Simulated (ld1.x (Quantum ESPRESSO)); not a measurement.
# A PAW potential for Pm, from input to tests, part 2 of 2

Do these settings give a usable potential? It is generated, then checked for transferability, scattering, ghosts and hardness.

ld1.x (Quantum ESPRESSO) 7.5; PBEsol, scalar-relativistic. Earlier steps stand in the parts before.

### Step 3. Transferability test

The input, Pm.test.in:

```
 &input
   title='Pm', zed=61., rel=1, dft='PBESOL', iswitch=2,
   config='[Xe] 4f5 5d1 6s1 6p0'
 /
 &test
   file_pseudo='Pm.UPF', nconf=8,
   configts(1)='4f5 5s2 5p6 5d1 6s1 6p0',
   configts(2)='4f5 5s2 5p6 5d0 6s2 6p0',
   configts(3)='4f5 5s2 5p6 5d0 6s1 6p0',
   configts(4)='4f5 5s2 5p6 5d0 6s0 6p0',
   configts(5)='4f4 5s2 5p6 5d0 6s2 6p0',
   configts(6)='4f5 5s2 5p6 5d0 6s1.5 6p0',
   configts(7)='4f5 5s1 5p6 5d0 6s2 6p0',
   configts(8)='4f5 5s2 5p6 5d0 6s1 6p1'
 /
```

Run with:

```bash
$ ld1.x < Pm.test.in > Pm.test.out
```

Pm.test.out, the pseudopotential blocks, each with the warnings that came before it:

```text
     ---------------------- Testing the pseudopotential ----------------------

     Pm
     scalar relativistic calculation

     atomic number is 61.00   valence charge is 15.00
     dft =SLA  PW   PSX  PSC   lsd =0 sic =0 latt =0  beta=0.20 tr2=1.0E-14
     mesh =1259 r(mesh) = 100.89962 xmin = -7.00 dx = 0.01250

     n l     nl             e AE (Ry)        e PS (Ry)    De AE-PS (Ry)
     4 3     4F   1( 5.00)       -0.08307       -0.08332        0.00025
     1 0     5S   1( 2.00)       -2.99449       -2.99470        0.00021
     2 1     5P   1( 6.00)       -1.58756       -1.58775        0.00019
     3 2     5D   1( 1.00)       -0.08883       -0.08894        0.00011
     2 0     6S   1( 1.00)       -0.23271       -0.23279        0.00008
     3 1     6P   1( 0.00)       -0.07536       -0.07542        0.00006

     eps = 4.3E-15  iter = 15

     Etot =  -20033.806097 Ry,  -10016.903048 Ha, -272573.817836 eV
     Etotps =  -561.530350 Ry,    -280.765175 Ha,   -7640.009625 eV

     Ekin =     265.875835 Ry,     132.937918 Ha,    3617.425022 eV
     Encl =    -501.992782 Ry,    -250.996391 Ha,   -6829.959747 eV
     Ehrt =     124.696392 Ry,      62.348196 Ha,    1696.580848 eV
     Ecxc =    -450.109795 Ry,    -225.054898 Ha,   -6124.055748 eV

     ---------------------- End of pseudopotential test ----------------------

     ---------------------- Testing the pseudopotential ----------------------

     Pm
     [...]
     n l     nl             e AE (Ry)        e PS (Ry)    De AE-PS (Ry)
     4 3     4F   1( 5.00)       -0.16088       -0.16042       -0.00047
     1 0     5S   1( 2.00)       -3.07958       -3.07987        0.00028
     2 1     5P   1( 6.00)       -1.66715       -1.66740        0.00025
     3 2     5D   1( 0.00)       -0.13369       -0.13354       -0.00015
     2 0     6S   1( 2.00)       -0.26167       -0.26173        0.00006
     3 1     6P   1( 0.00)       -0.08849       -0.08851        0.00003

     eps = 8.2E-15  iter = 14

     Etot =  -20033.942866 Ry,  -10016.971433 Ha, -272575.678672 eV
     Etotps =  -561.667159 Ry,    -280.833580 Ha,   -7641.871005 eV
     dEtot_ae =      -0.136769 Ry
     dEtot_ps =      -0.136809 Ry,   Delta E=       0.000040 Ry

     [...]
     ---------------------- End of pseudopotential test ----------------------

     ---------------------- Testing the pseudopotential ----------------------

     Pm
     [...]
     n l     nl             e AE (Ry)        e PS (Ry)    De AE-PS (Ry)
     4 3     4F   1( 5.00)       -0.60282       -0.60191       -0.00091
     1 0     5S   1( 2.00)       -3.52678       -3.52704        0.00027
     2 1     5P   1( 6.00)       -2.11321       -2.11347        0.00026
     3 2     5D   1( 0.00)       -0.53494       -0.53507        0.00013
     2 0     6S   1( 1.00)       -0.61061       -0.61068        0.00008
     3 1     6P   1( 0.00)       -0.38535       -0.38539        0.00004

     eps = 3.1E-15  iter = 31

     Etot =  -20033.509903 Ry,  -10016.754951 Ha, -272569.787911 eV
     Etotps =  -561.233954 Ry,    -280.616977 Ha,   -7635.976947 eV
     dEtot_ae =       0.296194 Ry
     dEtot_ps =       0.296396 Ry,   Delta E=      -0.000202 Ry

     [...]
     ---------------------- End of pseudopotential test ----------------------

     ---------------------- Testing the pseudopotential ----------------------

     Pm
     [...]
     n l     nl             e AE (Ry)        e PS (Ry)    De AE-PS (Ry)
     4 3     4F   1( 5.00)       -1.11842       -1.11667       -0.00175
     1 0     5S   1( 2.00)       -4.04851       -4.04873        0.00022
     2 1     5P   1( 6.00)       -2.63052       -2.63080        0.00028
     3 2     5D   1( 0.00)       -0.99548       -0.99573        0.00025
     2 0     6S   1( 0.00)       -0.98657       -0.98675        0.00018
     3 1     6P   1( 0.00)       -0.70339       -0.70355        0.00017

     eps = 8.0E-15  iter = 13

     Etot =  -20032.713119 Ry,  -10016.356560 Ha, -272558.947124 eV
     Etotps =  -560.436795 Ry,    -280.218398 Ha,   -7625.131049 eV
     dEtot_ae =       1.092977 Ry
     dEtot_ps =       1.093555 Ry,   Delta E=      -0.000578 Ry

     [...]
     ---------------------- End of pseudopotential test ----------------------

     Warning: n=4, l=3 expected 0 nodes, found 1
     ---------------------- Testing the pseudopotential ----------------------

     Pm
     [...]
     n l     nl             e AE (Ry)        e PS (Ry)    De AE-PS (Ry)
     4 3     4F   1( 4.00)       -1.17475       -1.18840        0.01365  !
     1 0     5S   1( 2.00)       -3.94540       -3.95005        0.00465
     2 1     5P   1( 6.00)       -2.47047       -2.47289        0.00242
     3 2     5D   1( 0.00)       -0.74022       -0.73873       -0.00149
     2 0     6S   1( 2.00)       -0.72467       -0.72496        0.00028
     3 1     6P   1( 0.00)       -0.46064       -0.46064       -0.00000

     eps = 8.4E-15  iter = 51

     Etot =  -20033.298064 Ry,  -10016.649032 Ha, -272566.905707 eV
     Etotps =  -561.019767 Ry,    -280.509883 Ha,   -7633.062785 eV
     dEtot_ae =       0.508032 Ry
     dEtot_ps =       0.510583 Ry,   Delta E=      -0.002551 Ry

     [...]
     ---------------------- End of pseudopotential test ----------------------

     ---------------------- Testing the pseudopotential ----------------------

     Pm
     [...]
     n l     nl             e AE (Ry)        e PS (Ry)    De AE-PS (Ry)
     4 3     4F   1( 5.00)       -0.37154       -0.37086       -0.00068
     1 0     5S   1( 2.00)       -3.29272       -3.29298        0.00026
     2 1     5P   1( 6.00)       -1.88000       -1.88023        0.00024
     3 2     5D   1( 0.00)       -0.32569       -0.32570        0.00001
     2 0     6S   1( 1.50)       -0.43165       -0.43171        0.00006
     3 1     6P   1( 0.00)       -0.23193       -0.23196        0.00003

     eps = 6.9E-15  iter = 17

     Etot =  -20033.770086 Ry,  -10016.885043 Ha, -272573.327891 eV
     Etotps =  -561.494272 Ry,    -280.747136 Ha,   -7639.518750 eV
     dEtot_ae =       0.036010 Ry
     dEtot_ps =       0.036079 Ry,   Delta E=      -0.000068 Ry

     [...]
     ---------------------- End of pseudopotential test ----------------------

     ---------------------- Testing the pseudopotential ----------------------

     Pm
     [...]
     n l     nl             e AE (Ry)        e PS (Ry)    De AE-PS (Ry)
     4 3     4F   1( 5.00)       -1.00316       -1.00369        0.00054
     1 0     5S   1( 1.00)       -3.89499       -3.89638        0.00139
     2 1     5P   1( 6.00)       -2.44064       -2.44176        0.00112
     3 2     5D   1( 0.00)       -0.73812       -0.73751       -0.00062
     2 0     6S   1( 2.00)       -0.72425       -0.72432        0.00007
     3 1     6P   1( 0.00)       -0.45943       -0.45956        0.00012

     eps = 9.1E-15  iter = 23

     Etot =  -20030.469353 Ry,  -10015.234676 Ha, -272528.419125 eV
     Etotps =  -558.190868 Ry,    -279.095434 Ha,   -7594.573652 eV
     dEtot_ae =       3.336744 Ry
     dEtot_ps =       3.339482 Ry,   Delta E=      -0.002739 Ry

     [...]
     ---------------------- End of pseudopotential test ----------------------

     ---------------------- Testing the pseudopotential ----------------------

     Pm
     [...]
     n l     nl             e AE (Ry)        e PS (Ry)    De AE-PS (Ry)
     4 3     4F   1( 5.00)       -0.25162       -0.25082       -0.00080
     1 0     5S   1( 2.00)       -3.17417       -3.17441        0.00024
     2 1     5P   1( 6.00)       -1.76060       -1.76082        0.00023
     3 2     5D   1( 0.00)       -0.20251       -0.20255        0.00004
     2 0     6S   1( 1.00)       -0.31148       -0.31154        0.00005
     3 1     6P   1( 1.00)       -0.13092       -0.13094        0.00001

     eps = 8.7E-15  iter = 21

     Etot =  -20033.766071 Ry,  -10016.883036 Ha, -272573.273264 eV
     Etotps =  -561.490254 Ry,    -280.745127 Ha,   -7639.464084 eV
     dEtot_ae =       0.040025 Ry
     dEtot_ps =       0.040097 Ry,   Delta E=      -0.000071 Ry

     [...]
     ---------------------- End of pseudopotential test ----------------------
```

Excitation and ionisation energies from 4f5 5s2 5p6 5d1 6s1 6p0, with the error of the potential. A star marks tests that logged a warning.

```tsv
valence configuration	charge	ΔE all-electron (eV)	error AE − PS (meV)
4f5 5s2 5p6 5d0 6s2 6p0	0	-1.861	+0.5
4f5 5s2 5p6 5d0 6s1 6p0	+1	4.030	-2.7
4f5 5s2 5p6 5d0 6s0 6p0	+2	14.871	-7.9
4f4 5s2 5p6 5d0 6s2 6p0 *	+1	6.912	-35
4f5 5s2 5p6 5d0 6s1.5 6p0	+0.5	0.490	-0.9
4f5 5s1 5p6 5d0 6s2 6p0	+1	45.399	-37
4f5 5s2 5p6 5d0 6s1 6p1	0	0.545	-1.0
```

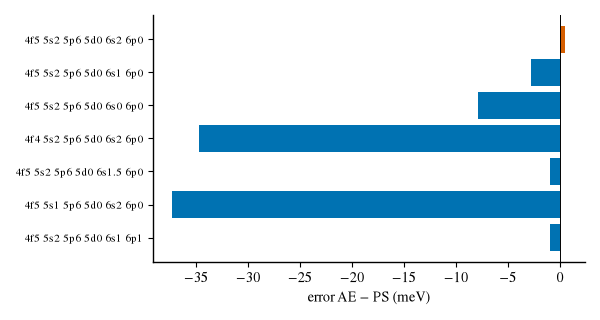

Error of the potential in each test configuration.

### Step 4. Logarithmic derivatives

Taken from the files of the generation run. The phase is arctan(r·u′/u) with u = r·R, unwrapped, with energies in Ry. A pole is an energy at which the radial function vanishes at the test radius. The pseudo phase is shifted by a multiple of π to meet the all-electron one at the reference energy. Levels narrower than the energy grid can be missing from the poles. Where the grid stepped over a known ghost or core level, its pole and its step of π were put in at the level's energy. Left out: s, p, where the overlap operator is not positive , so their phases aren't trusted. The last column is the largest difference on the grid between −1 and +1 Ry.

| channel | radius (bohr) | reference (Ry) | poles AE | poles PS | window around the reference with phases within 0.05 rad (Ry) | largest difference near zero (rad) |
| --- | --- | --- | --- | --- | --- | --- |
| d | 3.70 | -0.09 | 0.31, 3.53 | -0.12, 0.31, 4.23 | -0.1 to 1.4 | 3.139 |
| f | 3.70 | -0.08 | -0.06, 2.26 | -0.06, 2.26 | below 3.7 | 0.002 |

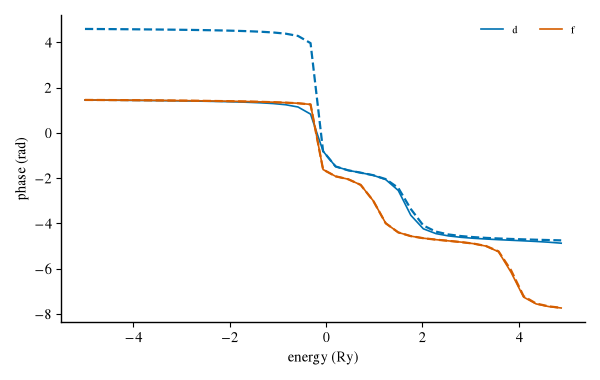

Phases by channel: all-electron solid, pseudo dashed.

### Step 5. Cutoff and ghost test in a Bessel basis

This step uses the generator's waves and projectors in a separate script. Basis: spherical Bessel functions vanishing at 20 bohr, q² up to the cutoff; potential fixed at the reference.

No cutoffs are read. The overlap operator is not positive in s, p (lowest eigenvalue -0.182), so the test is not defined there. Ghost test: ghost state, bound below the all-electron valence or empty levels of the same l: d at -1.60 eV (s, p not tested).

### Step 6. What came out

This closing draws on all 2 parts.

```
                                                quantity                                 value
                                                 cutoffs                        not determined
                                            bound ghosts                         d at -1.60 eV
                            largest test error (AE − PS)  -37 meV, for 4f5 5s1 5p6 5d0 6s2 6p0
largest phase difference near zero energy, channels read                             3.139 rad
         lowest eigenvalue of the overlap (Bessel basis)                            -0.182 (p)
               density cutoff estimated by the generator                               1264 Ry
```

What this shows: It has a bound ghost (d), a state that the atom doesn't have, and that rules the file out. The overlap operator is not positive definite in s, p, so a plane-wave run would break down once the basis is large enough. By total energies transferability is fair: the largest error is 37 meV on 45.4 eV, for 4f5 5s1 5p6 5d0 6s2 6p0. That test lies far up in energy; among those under 40 eV, nearer to bonding, the largest error is 35 meV. No cutoffs are read. Of the channels read, d scatters worst near zero energy, by up to 3.14 rad. A step near π is an extra or missing state, not a misfit of shape. The pseudo curves have a pole with no partner nearby in the atom's: d at -0.12 Ry. All of this concerns the isolated atom, not yet a solid.

The calculation behind this took 3.5 s (wall time) on one thread of Arm Neoverse V1. The machine was shared with other jobs.
